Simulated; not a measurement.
**C3H5AlCl2: density, localisation and related maps**

Input file:

```
crystal:
  periodic: [false, false, false]
  atoms:
    - {symbol: Al, position_ang: [0.094754, -1.047769, -0.079025]}
    - {symbol: C, position_ang: [1.001759, 0.731260, -0.491480]}
    - {symbol: Cl, position_ang: [-0.394688, -2.014486, -1.886932]}
    - {symbol: Cl, position_ang: [1.252648, -2.107402, 1.327750]}
    - {symbol: C, position_ang: [-1.568635, -0.291230, 0.794987]}
    - {symbol: C, position_ang: [-0.986669, 0.780935, 0.527357]}
    - {symbol: H, position_ang: [1.445888, 1.315249, 0.311719]}
    - {symbol: H, position_ang: [1.815026, 0.119745, -0.926231]}
    - {symbol: H, position_ang: [0.624676, 1.363411, -1.292446]}
    - {symbol: H, position_ang: [-2.462936, -0.688919, 1.241584]}
    - {symbol: H, position_ang: [-0.821725, 1.839104, 0.472715]}
basis:
  gaussian: {orbitals: def2-TZVPP}
hamiltonian: {xc: pbe0, dispersion: d4}
output: {orbitals: {seedname: orbitals}}
```

Command:

```sh
dft run in.yaml --threads 8 --pin off --events-out ev --progress --plain --max-ram 19148MiB
```

A transition-state structure; geometry: PBE0-D4/def2-TZVP.

Computed with RKS PBE0-D4/def2-TZVPP.

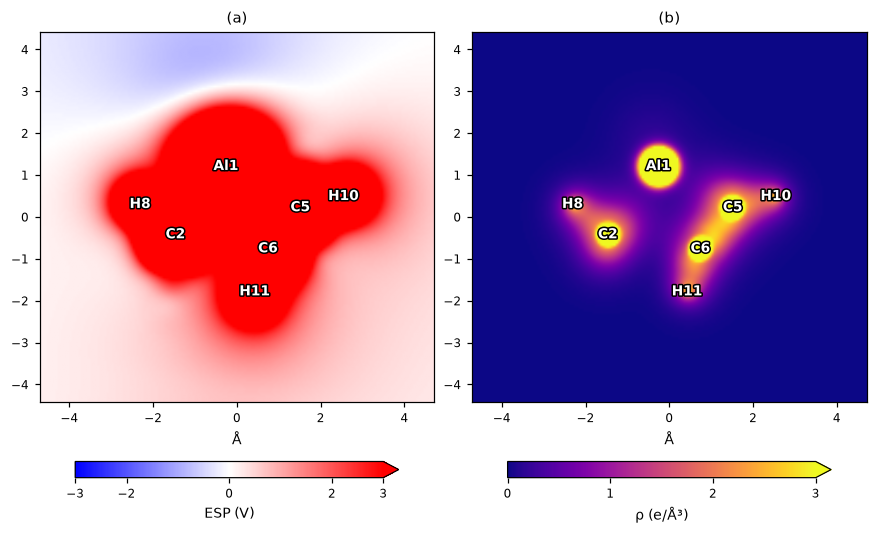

Figure 1. (a) electrostatic potential; (b) total electron density on the plane of atoms C6, C5 and H10.

What do the fields say about this system?

- The section cuts through Al, C and H sites.
- C–C (1.25 Å): ρ at the midpoint is about 2.7 e/Å³.
- C–Al (2.03 Å): ρ is about 0.55 e/Å³ halfway.
- C–H (1.07 Å): the density is about 2.2 e/Å³ at the midpoint.
- C–Al (2.21 Å): ρ at the midpoint is about 0.39 e/Å³.
- In this plane, outside the dense part of the molecule, the potential is most negative (−0.9 V) near Cl4, which lies off the plane.

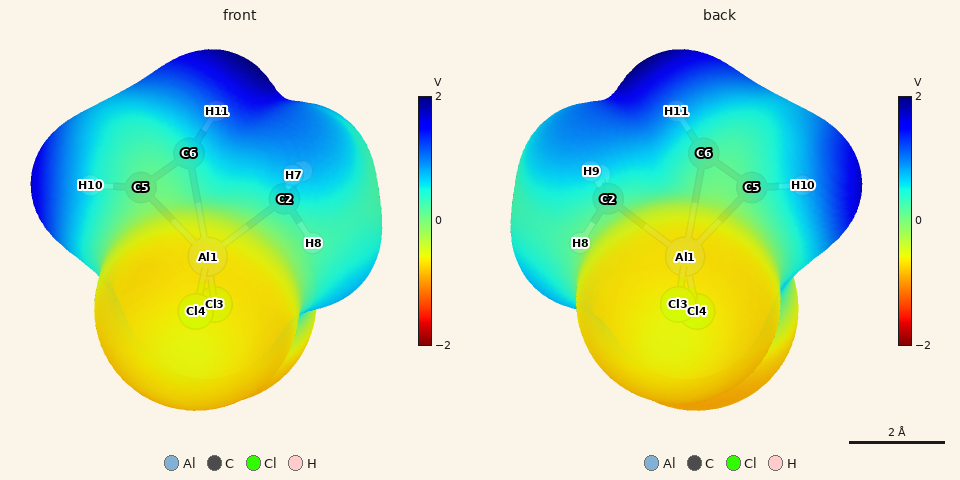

Figure 2. The molecular electrostatic potential painted on the density surface at 0.001 e/bohr³, seen from the front and from behind; the colour scale runs from red (negative) to blue (positive).

Which sites attract a positive test charge, and which a negative one?

A positive charge is drawn to the negative regions and a negative charge to the positive ones. The most negative region (about −0.9 V, or −21 kcal/mol for a unit charge) lies over Cl3 and Cl4, the most positive (about +1.9 V, or +44 kcal/mol for a unit charge) over H11.

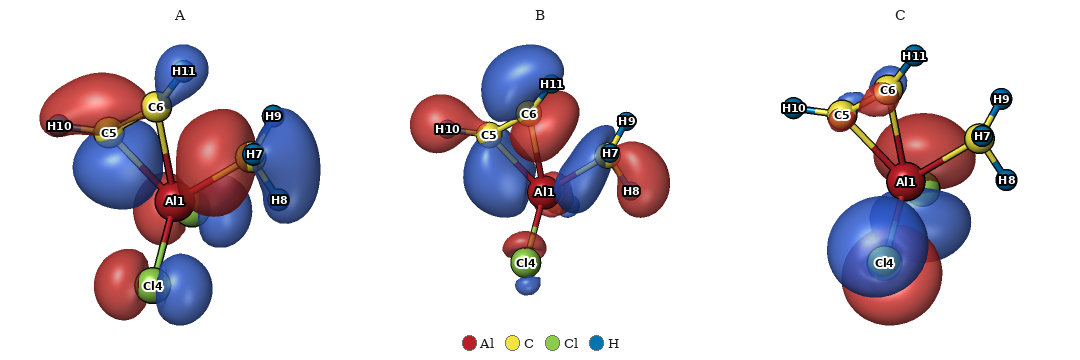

Figure 3. Three frontier orbitals at ±0.1 Å⁻³ᐟ² (red and blue are the two phases), in no order.

Order the three orbitals by energy and name them.

C is the HOMO−1 (−8.52 eV). Its weight (Hirshfeld) is mainly on Cl3 (about 45 %) and Cl4 (about 45 %); largely a combination of lone pairs on Cl3 and Cl4. A is the HOMO (−7.91 eV). Its weight (Hirshfeld) is mainly on C2 (about 25 %), C5 (about 20 %), Al1 (about 10 %), Cl3 (about 10 %), Cl4 (about 10 %) and C6 (about 5 %). B is the LUMO (−2.29 eV). It lies mainly on C6 (about 35 %), C5 (about 15 %), C2 (about 15 %), Al1 (about 10 %) and H10 (about 5 %).

What is the HOMO–LUMO gap?

5.62 eV between the orbital energies.

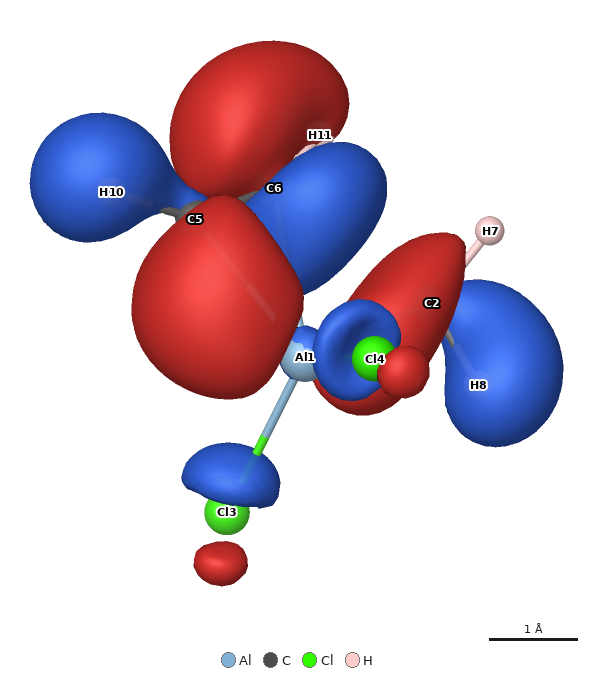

Figure 4. The LUMO at ±0.1 Å⁻³ᐟ² (blue and red are the two phases), seen at a tilt.

What is the character of this orbital?

By Hirshfeld shares it lies mainly on C6 (about 35 %), C5 (about 15 %), C2 (about 15 %), Al1 (about 10 %) and H10 (about 5 %). Its energy is −2.29 eV.

A run of the PBE0-D4/def2-TZVPP calculation behind this (11 atoms in its input) took 1.9 s of wall time on 8 threads of Intel Xeon Platinum 8488C. The host was shared, so the time is rough. The program was a development build.
